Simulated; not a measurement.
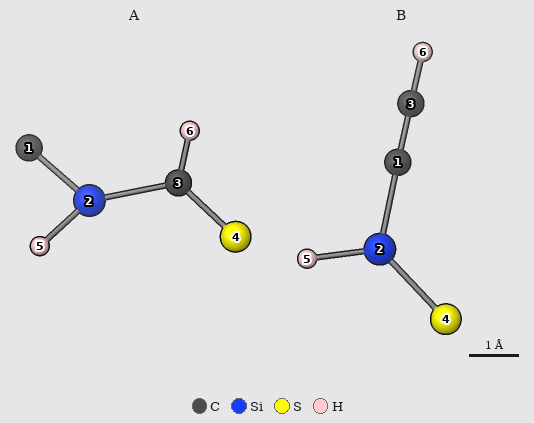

Two geometries of C2H2SSi, drawn at one scale. One is the start of a relaxation, the other its converged end. Style: ball-and-stick. Shown face on.

Computed with RKS PBE-D4/def2-SVP. Set-up: force threshold 0.03 eV/Å; at most 250 steps.

Question: Which one is relaxed?

Answer: Structure B is the relaxed one. The largest move after the best rigid fit is that of C1, 2.11 Å. By element the largest moves are C 2.11 Å, S 2.05 Å, H 1.76 Å, Si 1.12 Å. Some distances before and after: C3–S4 1.609 → 4.470 Å, C1–C3 3.150 → 1.231 Å, Si2–C3 1.864 → 3.048 Å, Si2–S4 3.091 → 1.967 Å. New bonds form, among them: C1–C3 (3.15 → 1.23 Å), Si2–S4 (3.09 → 1.97 Å). Bonds break, among them: C3–S4 (1.61 → 4.47 Å), Si2–C3 (1.86 → 3.05 Å). Bond angles that change, for instance: C1–Si2–H5 84.8° → 109.1°. The energy falls by 5.979 eV in 45 accepted moves (46 points after the start). The largest force component goes from 4.6 to 0.0047 eV/Å. The line search rejected the trial step at point 44 of the run, counted from 0. The forces were under the threshold at step 15 (counted from 0), but the run went on from there.

The run behind this (6 atoms in its input) took 48 s of wall time on 2 threads of Arm Neoverse V2. Launch command: `dft run in.yaml --threads 2 --pin off --events-out ev --progress --plain --max-ram 4352MiB`. The host was shared with other jobs. The program was a development build.
